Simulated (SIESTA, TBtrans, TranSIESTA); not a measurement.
# Transport through BN in line between two Ru chains (relaxed at zero bias, lead layers held), part 4 of 5

How does BN in line between two Ru chains (relaxed at zero bias, lead layers held) carry current as the voltage rises? The current runs along the third cell vector; the first and last atoms are layers of the leads.

SIESTA 5.4.2, TranSIESTA 5.4.2 and TBtrans 5.4.2; PBE, numerical atomic orbitals (DZP), PseudoDojo norm-conserving files converted to PSML; Green functions with half-infinite leads (the session's first sound run).

So far, transmission at the Fermi level: step 5 (transmission at zero bias, case first run) 0.906; step 7 (bias 0.3 V) 0.912. Also open channels of the lead: step 5 6.00.

**9. Transmission and current under bias, case first run, bias 0.6 V**

This step: PBE, numerical atomic orbitals (DZP), PseudoDojo norm-conserving files converted to PSML; open system by non-equilibrium Green functions (TBtrans 5.4.2).

TBT.fdf reads:

```
TS.Voltage 0.6 eV
%block TBT.k
  1 0 0 0.0
  0 1 0 0.0
  0 0 1 0.0
%endblock TBT.k
%block TBT.Contour.line
  from -2.0125 eV to 2.0125 eV
  delta 0.025 eV
  method mid-rule
%endblock TBT.Contour.line
TBT.T.Bulk true
TBT.DOS.Gf true
TBT.T.Eig 3
TBT.Elecs.Eta 0.0001 eV
TBT.DOS.A true
TBT.Current.Orb true
%include DEV.fdf
```

The run is started by

```console
> OMP_NUM_THREADS=1 mpirun -n 4 tbtrans TBT.fdf > main.tbt0.6.out
```

The log of the run:

```text
[set-up: chosen lines alone; mixer, timer, moment and ruler lines and repeats of a warning are left out throughout]
                           *  WELCOME TO TBtrans  *
reinit: Reading from file TBT.fdf
reinit: System Label: DEV
tbt: Number of transport k-points = 1
tbt: Electronic temperature (reference)             =  300.0000 K
tbt: Voltage                                        =    0.6000 Volts
tbt:           >> Electrodes <<
tbt: >> Left
tbt:   Chemical shift                               =    0.300000 eV
tbt:   Electronic temperature                       =  300.000000 K
[...]
tbt:   Chemical shift                               =   -0.300000 eV
tbt:   Electronic temperature                       =  300.000000 K
tbt:   Electrode self-energy imaginary Eta          =  0.1000E-03 eV
ts:              >> TBtrans contour <<
 Left principal cell is perfect!
 Right principal cell is perfect!
Region (6): [A]-device
  [ 5 -- 10 ]
  [ 1 -- 4 ]
  [ 5 -- 7 ]
  [ 11 -- 14 ]
  [ 7 -- 10 ]
Region (2): [TRI] device region
tbt: [memory] sum of electrode and sparse: 1.229 MB
tbt: Estimated file size of DEV.TBT.nc: 5.006 MB
[...]
Currents (ensure entire Fermi function window):
Left -> Right, V [V] / I [A]: 0.600000     V / 0.213097E-04 A
Left -> Right, V [V] / P [W]: 0.600000     V / -.628186E-05 W
```

Wall time 2.8 s (4 MPI ranks of Arm Neoverse V1, shared host); peak memory 0.19 GiB.

One spin; bias 0.6 V. Table of transmission by energy, zero at the mean Fermi level:

| energy (eV) | transmission |
| --- | --- |
| -2.0000 | 0.867 |
| -1.7500 | 0.812 |
| -1.5000 | 0.758 |
| -1.2500 | 0.756 |
| -1.0000 | 0.736 |
| -0.7500 | 0.795 |
| -0.5000 | 0.841 |
| -0.2500 | 0.880 |
| 0.0000 | 0.916 |
| 0.2500 | 0.954 |
| 0.5000 | 1.00 |
| 0.7500 | 1.06 |
| 1.0000 | 1.15 |
| 1.2500 | 1.29 |
| 1.5000 | 1.41 |
| 1.7500 | 1.56 |
| 2.0000 | 0.0377 |

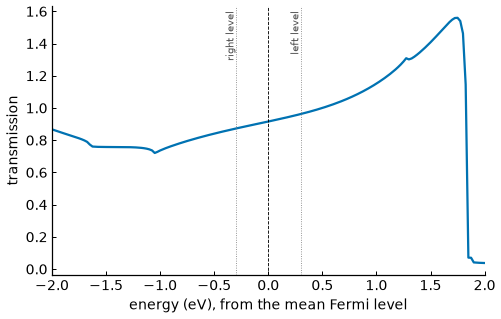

Transmission, plotted against energy.

The current is 42.6 μA for both spins, so I/V is 0.917 G0. TBtrans prints one spin, half of that.

**10. The open system under bias, case first run, bias 0.9 V**

This step: PBE, numerical atomic orbitals (DZP), PseudoDojo norm-conserving files converted to PSML; open system by non-equilibrium Green functions (TranSIESTA 5.4.2).

The bias moves on to 0.9 V from the last converged density.

DEV.fdf reads:

```
SystemLabel DEV
NumberOfAtoms 14
NumberOfSpecies 3
%block ChemicalSpeciesLabel
  1 44 Ru
  2 5 B
  3 7 N
%endblock ChemicalSpeciesLabel
LatticeConstant 1.0 Ang
%block LatticeVectors
  9.000000 0.000000 0.000000
  0.000000 9.000000 0.000000
  0.000000 0.000000 29.625000
%endblock LatticeVectors
AtomicCoordinatesFormat Ang
%block AtomicCoordinatesAndAtomicSpecies
  4.500000 4.500000 1.125000 1
  4.500000 4.500000 3.375000 1
  4.500000 4.500000 5.625000 1
  4.500000 4.500000 7.875000 1
  4.500000 4.500000 10.054979 1
  4.500000 4.500000 12.205525 1
  4.500000 4.500000 14.241594 2
  4.500000 4.500000 15.556855 3
  4.500000 4.500000 17.407377 1
  4.500000 4.500000 19.525904 1
  4.500000 4.500000 21.750000 1
  4.500000 4.500000 24.000000 1
  4.500000 4.500000 26.250000 1
  4.500000 4.500000 28.500000 1
%endblock AtomicCoordinatesAndAtomicSpecies
XC.Functional GGA
XC.Authors PBE
PAO.BasisSize DZP
PAO.EnergyShift 0.01 Ry
PAO.SplitNorm 0.15
Mesh.Cutoff 300 Ry
ElectronicTemperature 300 K
Spin non-polarized
MaxSCFIterations 120
SCF.MustConverge true
SCF.DM.Tolerance 0.002
SCF.H.Tolerance 0.03 eV
TS.SCF.DM.Tolerance 0.0001
TS.SCF.H.Tolerance 3.675e-04 Ry
SCF.Mixer.Method Pulay
SCF.Mixer.Weight 0.1
SCF.Mixer.History 4
WriteMullikenPop 1
%block kgrid.MonkhorstPack
  1 0 0 0.0
  0 1 0 0.0
  0 0 6 0.0
%endblock kgrid.MonkhorstPack
%block TS.Elecs
  Left
  Right
%endblock TS.Elecs
%block TS.Elec.Left
  HS ELEC.TSHS
  DM-init bulk
  chemical-potential Left
  semi-inf-direction -A3
  electrode-position 1
  bulk true
  Eta 0.0001 eV
  Out-of-core true
  tbt.Out-of-core false
%endblock TS.Elec.Left
%block TS.Elec.Right
  HS ELEC.TSHS
  DM-init bulk
  chemical-potential Right
  semi-inf-direction +A3
  electrode-position end -1
  bulk true
  Eta 0.0001 eV
  Out-of-core true
  tbt.Out-of-core false
%endblock TS.Elec.Right
%block TS.ChemPots
  Left
  Right
%endblock TS.ChemPots
%block TS.ChemPot.Left
  mu V/2
  contour.eq
    begin
      C-Left
      T-Left
    end
%endblock TS.ChemPot.Left
%block TS.Contour.C-Left
  part circle
  from -100.0 eV + V/2 to -10 kT + V/2
  points 40
  method g-legendre
%endblock TS.Contour.C-Left
%block TS.Contour.T-Left
  part tail
  from prev to inf
  points 10
  method g-fermi
%endblock TS.Contour.T-Left
%block TS.ChemPot.Right
  mu -V/2
  contour.eq
    begin
      C-Right
      T-Right
    end
%endblock TS.ChemPot.Right
%block TS.Contour.C-Right
  part circle
  from -100.0 eV - V/2 to -10 kT - V/2
  points 40
  method g-legendre
%endblock TS.Contour.C-Right
%block TS.Contour.T-Right
  part tail
  from prev to inf
  points 10
  method g-fermi
%endblock TS.Contour.T-Right
TS.Elecs.Neglect.Principal true
TS.Contours.Eq.Pole 2.5 eV
%block TS.Contours.nEq
  neq
%endblock TS.Contours.nEq
%block TS.Contour.nEq.neq
  part line
  from -|V|/2 - 5 kT to |V|/2 + 5 kT
  delta 0.02 eV
  method mid-rule
%endblock TS.Contour.nEq.neq
SaveElectrostaticPotential true
DM.UseSaveDM true
SolutionMethod transiesta
TS.Voltage 0.9 eV
TS.SCF.dQ.Converge false
TS.Contours.nEq.Eta 0.005 eV
```

The run is started by

```console
> OMP_NUM_THREADS=1 mpirun -n 4 siesta DEV.fdf > main.scf0.9.out
```

The log of the run:

```text
[...]
initatomlists: Number of atoms, orbitals, and projectors:     14   254   232
siesta: k-grid: Number of k-points = 4
ts: Voltage                                         =    0.9000 Volts
Attempting to read DM, EDM from TSDE file... Succeeded...
InitMesh: MESH = 96 x 96 x 320 = 2949120
[...]
iscf     Eharris(eV)        E_KS(eV)     FreeEng(eV)     dDmax    Ef(eV) dHmax(eV)
[...]
ts-scf:   27   -42125.347097   -42125.349053   -42125.349053  0.000931 -4.429842  0.009163
ts-q:    71.303    63.093     0.802    63.093     0.816  0.144E-01
[...]
ts-q:    71.304    63.093     0.802    63.093     0.816  0.150E-01
ts-scf:   30   -42125.354604   -42125.353327   -42125.353327  0.000080 -4.429842  0.003747
[...]
SCF Convergence by DM+H criterion
max |DM_out - DM_in|         :     0.0000795391
max |H_out - H_in|      (eV) :     0.0037470992
     Q(TS) - Q(dev)          :     0.0149801228
SCF cycle converged after 30 iterations
Total charge                  [Q]  :    200.01498
Excess charge                [dQ]  :  1.49801E-02
siesta:         Total =  -33297.106960
siesta:         Fermi =      -4.429842
dhscf: Vacuum level (max, mean) =    0.496946    0.108742 eV
Job completed
```

The job ended after 35 s (4 MPI ranks; peak memory 1.2 GiB).

The potential energy less that at 0 V, bias 0.9 V oscillates, so the rows of the table below give means over windows of 2.5 Å about each position, cut where the curve ends. Its maxima inside the range that stand out by 2 % of the span (Å: eV): 7.9: 0.456, 10.0: 0.451, 12.2: 0.501, 18.9: -0.365, 20.1: -0.405, 24.4: -0.428. Its minima: 5.3: 0.425, 9.4: 0.424, 10.9: 0.373, 17.5: -0.492, 19.5: -0.471, 21.3: -0.458.

Electrostatic, mean over the points within 1.5 Å of the atoms' projections. Table of potential energy less that at 0 V, bias 0.9 V by z; means over each step:

| z (Å) | potential energy less that at 0 V, bias 0.9 V (eV) |
| --- | --- |
| 0.0 | 0.446 |
| 2.5 | 0.435 |
| 5.0 | 0.426 |
| 7.5 | 0.443 |
| 10.0 | 0.414 |
| 12.5 | 0.382 |
| 15.0 | -0.0922 |
| 17.5 | -0.391 |
| 20.0 | -0.425 |
| 22.5 | -0.444 |
| 25.0 | -0.430 |
| 27.5 | -0.440 |

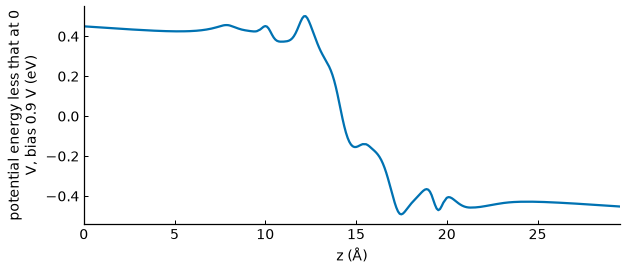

Potential energy less that at 0 V, bias 0.9 V, plotted against z.

The open region is not held to a fixed charge; it ends 0.015 electron over neutrality, which is small.

**11. Transmission and current under bias, case first run, bias 0.9 V**

This step: PBE, numerical atomic orbitals (DZP), PseudoDojo norm-conserving files converted to PSML; open system by non-equilibrium Green functions (TBtrans 5.4.2).

TBT.fdf, as its differences from that of step 9:

```diff
@@ -1,2 +1,2 @@
-TS.Voltage 0.6 eV
+TS.Voltage 0.9 eV
 %block TBT.k
```

The run is started by

```console
> OMP_NUM_THREADS=1 mpirun -n 4 tbtrans TBT.fdf > main.tbt0.9.out
```

The log of the run:

```text
[set-up: chosen lines alone; mixer, timer, moment and ruler lines and repeats of a warning are left out throughout]
                           *  WELCOME TO TBtrans  *
reinit: Reading from file TBT.fdf
reinit: System Label: DEV
tbt: Number of transport k-points = 1
tbt: Electronic temperature (reference)             =  300.0000 K
tbt: Voltage                                        =    0.9000 Volts
tbt:           >> Electrodes <<
tbt: >> Left
tbt:   Chemical shift                               =    0.450000 eV
tbt:   Electronic temperature                       =  300.000000 K
[...]
tbt:   Chemical shift                               =   -0.450000 eV
tbt:   Electronic temperature                       =  300.000000 K
tbt:   Electrode self-energy imaginary Eta          =  0.1000E-03 eV
ts:              >> TBtrans contour <<
 Left principal cell is perfect!
 Right principal cell is perfect!
Region (6): [A]-device
  [ 5 -- 10 ]
  [ 1 -- 4 ]
  [ 5 -- 7 ]
  [ 11 -- 14 ]
  [ 7 -- 10 ]
Region (2): [TRI] device region
tbt: [memory] sum of electrode and sparse: 1.229 MB
tbt: Estimated file size of DEV.TBT.nc: 5.006 MB
[...]
Currents (ensure entire Fermi function window):
Left -> Right, V [V] / I [A]: 0.900000     V / 0.320773E-04 A
Left -> Right, V [V] / P [W]: 0.900000     V / -.139968E-04 W
```

Wall time 2.8 s (4 MPI ranks); peak memory 0.2 GiB.

One spin; bias 0.9 V. The transmission by energy, zero at the mean Fermi level:

| energy (eV) | transmission |
| --- | --- |
| -2.0000 | 0.819 |
| -1.7500 | 0.743 |
| -1.5000 | 0.738 |
| -1.2500 | 0.743 |
| -1.0000 | 0.743 |
| -0.7500 | 0.767 |
| -0.5000 | 0.827 |
| -0.2500 | 0.876 |
| 0.0000 | 0.920 |
| 0.2500 | 0.964 |
| 0.5000 | 1.02 |
| 0.7500 | 1.08 |
| 1.0000 | 1.19 |
| 1.2500 | 1.30 |
| 1.5000 | 1.47 |
| 1.6000 | 1.53 |
| 1.7500 | 0.0595 |
| 2.0000 | 0.0620 |

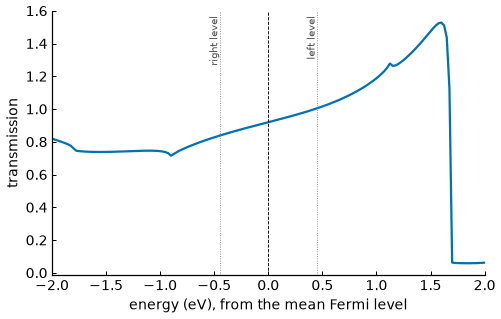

Transmission against energy.

The current is 64.2 μA for both spins, so I/V is 0.920 G0. TBtrans prints one spin, half of that.

**12. Transmission and current under bias, case first run, bias 1.2 V**

The self-consistent run for this step, of the same form as before, is left out; it ended after 42 cycles with 0.015 electron out of balance.

TBT.fdf, as its differences from that of step 11:

```diff
@@ -1,2 +1,2 @@
-TS.Voltage 0.9 eV
+TS.Voltage 1.2 eV
 %block TBT.k
```

The run is started by

```console
> OMP_NUM_THREADS=1 mpirun -n 4 tbtrans TBT.fdf > main.tbt1.2.out
```

The log of the run:

```text
[set-up: chosen lines alone; mixer, timer, moment and ruler lines and repeats of a warning are left out throughout]
                           *  WELCOME TO TBtrans  *
reinit: Reading from file TBT.fdf
reinit: System Label: DEV
tbt: Number of transport k-points = 1
tbt: Electronic temperature (reference)             =  300.0000 K
tbt: Voltage                                        =    1.2000 Volts
tbt:           >> Electrodes <<
tbt: >> Left
tbt:   Chemical shift                               =    0.600000 eV
tbt:   Electronic temperature                       =  300.000000 K
[...]
tbt:   Chemical shift                               =   -0.600000 eV
tbt:   Electronic temperature                       =  300.000000 K
tbt:   Electrode self-energy imaginary Eta          =  0.1000E-03 eV
ts:              >> TBtrans contour <<
 Left principal cell is perfect!
 Right principal cell is perfect!
Region (6): [A]-device
  [ 5 -- 10 ]
  [ 1 -- 4 ]
  [ 5 -- 7 ]
  [ 11 -- 14 ]
  [ 7 -- 10 ]
Region (2): [TRI] device region
tbt: [memory] sum of electrode and sparse: 1.229 MB
tbt: Estimated file size of DEV.TBT.nc: 5.006 MB
[...]
Currents (ensure entire Fermi function window):
Left -> Right, V [V] / I [A]:  1.20000     V / 0.427936E-04 A
Left -> Right, V [V] / P [W]:  1.20000     V / -.243792E-04 W
```

Wall time 2.8 s (4 MPI ranks); peak memory 0.2 GiB.

One spin; bias 1.2 V. The transmission by energy, zero at the mean Fermi level:

| energy (eV) | transmission |
| --- | --- |
| -2.000 | 0.768 |
| -1.800 | 0.719 |
| -1.600 | 0.714 |
| -1.400 | 0.717 |
| -1.200 | 0.726 |
| -1.000 | 0.737 |
| -0.800 | 0.734 |
| -0.600 | 0.776 |
| -0.400 | 0.832 |
| -0.200 | 0.878 |
| 0.000 | 0.921 |
| 0.200 | 0.963 |
| 0.400 | 1.01 |
| 0.600 | 1.06 |
| 0.800 | 1.14 |
| 1.000 | 1.24 |
| 1.200 | 1.33 |
| 1.400 | 1.49 |
| 1.450 | 1.52 |
| 1.600 | 0.0616 |
| 1.800 | 0.0569 |
| 2.000 | 0.0554 |

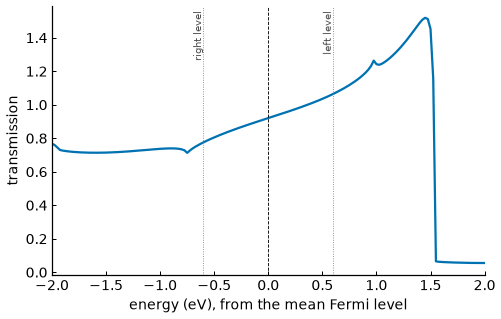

Transmission, plotted against energy.

The current is 85.6 μA for both spins, so I/V is 0.921 G0. TBtrans prints one spin, half of that.

**13. Current against voltage, case first run**

This step: PBE, numerical atomic orbitals (DZP), PseudoDojo norm-conserving files converted to PSML; open system by non-equilibrium Green functions (SIESTA post-processed).

The currents of all voltages are gathered, beside the estimate that a fixed zero-bias T(E) would give.

Current through one cell, both spins against bias:

| bias (V) | self-consistent (μA) | from the zero-bias transmission (μA) |
| --- | --- | --- |
| 0.000 | 0 | 0 |
| 0.300 | 21.2 | 21.1 |
| 0.600 | 42.6 | 42.2 |
| 0.900 | 64.2 | 63.4 |
| 1.200 | 85.6 | 84.7 |

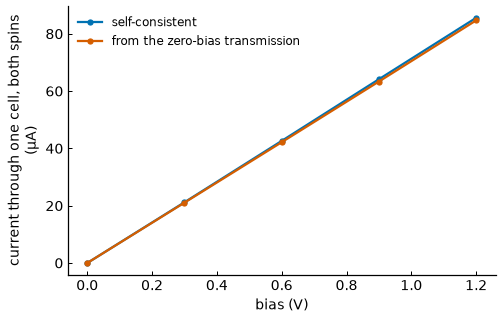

Current through one cell, both spins, plotted against bias.

**14. The open system under bias, case bias reversed, bias -0.3 V**

This step: PBE, numerical atomic orbitals (DZP), PseudoDojo norm-conserving files converted to PSML; open system by non-equilibrium Green functions (TranSIESTA 5.4.2).

The bias is reversed, starting again from a zero-bias density: -0.3 V.

DEV.fdf, as its differences from that of step 10:

```diff
@@ -138,3 +138,3 @@
 SolutionMethod transiesta
-TS.Voltage 0.9 eV
+TS.Voltage -0.3 eV
 TS.SCF.dQ.Converge false
```

The run is started by

```console
> OMP_NUM_THREADS=1 mpirun -n 4 siesta DEV.fdf > reverse.scf-0.3.out
```

The log of the run:

```text
[...]
initatomlists: Number of atoms, orbitals, and projectors:     14   254   232
siesta: k-grid: Number of k-points = 4
ts: Voltage                                         =   -0.3000 Volts
Attempting to read DM, EDM from TSDE file... Succeeded...
InitMesh: MESH = 96 x 96 x 320 = 2949120
[...]
iscf     Eharris(eV)        E_KS(eV)     FreeEng(eV)     dDmax    Ef(eV) dHmax(eV)
[...]
ts-scf:   37   -42125.500301   -42125.490301   -42125.490301  0.000332 -4.429842  0.003967
ts-q:    71.300    63.093     0.789    63.093     0.833  0.155E-01
[...]
ts-q:    71.300    63.093     0.789    63.093     0.833  0.156E-01
ts-scf:   40   -42125.489924   -42125.491471   -42125.491471  0.000086 -4.429842  0.003626
[...]
SCF Convergence by DM+H criterion
max |DM_out - DM_in|         :     0.0000858806
max |H_out - H_in|      (eV) :     0.0036261235
     Q(TS) - Q(dev)          :     0.0155797524
SCF cycle converged after 40 iterations
Total charge                  [Q]  :    200.01558
Excess charge                [dQ]  :  1.55798E-02
siesta:         Total =  -33297.245104
siesta:         Fermi =      -4.429842
dhscf: Vacuum level (max, mean) =    0.391211    0.111030 eV
Job completed
```

Elapsed: 41 s, on 4 MPI ranks; peak memory 1.2 GiB.

The potential energy less that at 0 V, bias -0.3 V oscillates, so the rows of the table below give means over windows of 2.5 Å about each position, cut where the curve ends. Its maxima inside the range that stand out by 2 % of the span (Å: eV): 5.4: -0.142, 9.5: -0.144, 10.8: -0.125, 17.5: 0.170, 19.5: 0.160, 21.7: 0.154. Its minima: 7.9: -0.154, 10.0: -0.151, 12.1: -0.166, 18.9: 0.127, 20.2: 0.138.

Electrostatic, mean over the points within 1.5 Å of the atoms' projections. Table of potential energy less that at 0 V, bias -0.3 V by z; means over each step:

| z (Å) | potential energy less that at 0 V, bias -0.3 V (eV) |
| --- | --- |
| 0.0 | -0.149 |
| 2.5 | -0.145 |
| 5.0 | -0.143 |
| 7.5 | -0.149 |
| 10.0 | -0.140 |
| 12.5 | -0.129 |
| 15.0 | 0.0297 |
| 17.5 | 0.136 |
| 20.0 | 0.145 |
| 22.5 | 0.150 |
| 25.0 | 0.145 |
| 27.5 | 0.147 |

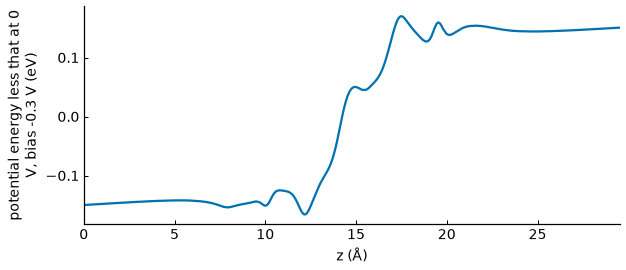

Potential energy less that at 0 V, bias -0.3 V against z.

The open region is not held to a fixed charge; it ends 0.016 electron over neutrality, which is small.

**15. Transmission and current under bias, case bias reversed, bias -0.3 V**

This step: PBE, numerical atomic orbitals (DZP), PseudoDojo norm-conserving files converted to PSML; open system by non-equilibrium Green functions (TBtrans 5.4.2).

TBT.fdf, as its differences from that of step 12:

```diff
@@ -1,2 +1,2 @@
-TS.Voltage 1.2 eV
+TS.Voltage -0.3 eV
 %block TBT.k
```

The run is started by

```console
> OMP_NUM_THREADS=1 mpirun -n 4 tbtrans TBT.fdf > reverse.tbt-0.3.out
```

The log of the run:

```text
[set-up: chosen lines alone; mixer, timer, moment and ruler lines and repeats of a warning are left out throughout]
                           *  WELCOME TO TBtrans  *
reinit: Reading from file TBT.fdf
reinit: System Label: DEV
tbt: Number of transport k-points = 1
tbt: Electronic temperature (reference)             =  300.0000 K
tbt: Voltage                                        =   -0.3000 Volts
tbt:           >> Electrodes <<
tbt: >> Left
tbt:   Chemical shift                               =   -0.150000 eV
tbt:   Electronic temperature                       =  300.000000 K
[...]
tbt:   Chemical shift                               =    0.150000 eV
tbt:   Electronic temperature                       =  300.000000 K
tbt:   Electrode self-energy imaginary Eta          =  0.1000E-03 eV
ts:              >> TBtrans contour <<
 Left principal cell is perfect!
 Right principal cell is perfect!
Region (6): [A]-device
  [ 5 -- 10 ]
  [ 1 -- 4 ]
  [ 5 -- 7 ]
  [ 11 -- 14 ]
  [ 7 -- 10 ]
Region (2): [TRI] device region
tbt: [memory] sum of electrode and sparse: 1.229 MB
tbt: Estimated file size of DEV.TBT.nc: 5.006 MB
[...]
Currents (ensure entire Fermi function window):
Left -> Right, V [V] / I [A]: -.300000     V / -.104437E-04 A
Left -> Right, V [V] / P [W]: -.300000     V / -.157981E-05 W
```

Run time: 2.8 s. Hardware: 4 MPI ranks; peak memory 0.21 GiB.

One spin; bias -0.3 V. Table of transmission by energy, zero at the mean Fermi level:

| energy (eV) | transmission |
| --- | --- |
| -2.0000 | 1.02 |
| -1.7500 | 0.928 |
| -1.5000 | 0.816 |
| -1.2500 | 0.798 |
| -1.0000 | 0.800 |
| -0.7500 | 0.825 |
| -0.5000 | 0.848 |
| -0.2500 | 0.871 |
| 0.0000 | 0.898 |
| 0.2500 | 0.932 |
| 0.5000 | 0.978 |
| 0.7500 | 1.04 |
| 1.0000 | 1.12 |
| 1.2500 | 1.22 |
| 1.4250 | 1.33 |
| 1.5000 | 1.29 |
| 1.7500 | 1.28 |
| 2.0000 | 0.0394 |

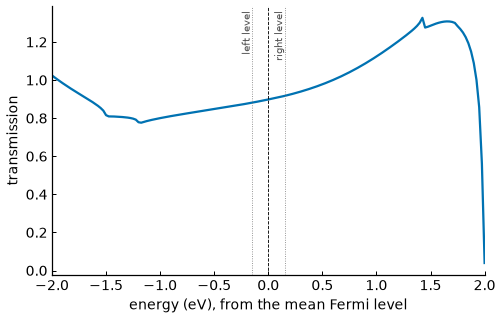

Transmission, plotted against energy.

The current is -20.9 μA for both spins, so I/V is 0.899 G0. TBtrans prints one spin, half of that. By hand: Landauer's sum over the window from -0.15 to 0.15 eV: T at five even points is 0.881, 0.890, 0.898, 0.907, 0.917, Simpson's rule gives a mean of 0.898, and I ≈ 77.48 µS × 0.898 × -0.3 V = -20.9 μA, with sharp Fermi edges.

(Part 4 of 5 ends here.)

[Logs are printed without paths, hosts, clocks, repeated set-up lines and the standing remarks that a program may print on its own settings, such as how far it seeks lower states.]

[Hosts, paths, dates, database ids (printed as entryN), source tags and the programs' standing remarks are cut or masked in the printed files.]

[The hand estimate by Mott's formula is printed only where it lies within 25 % of the full integral.]
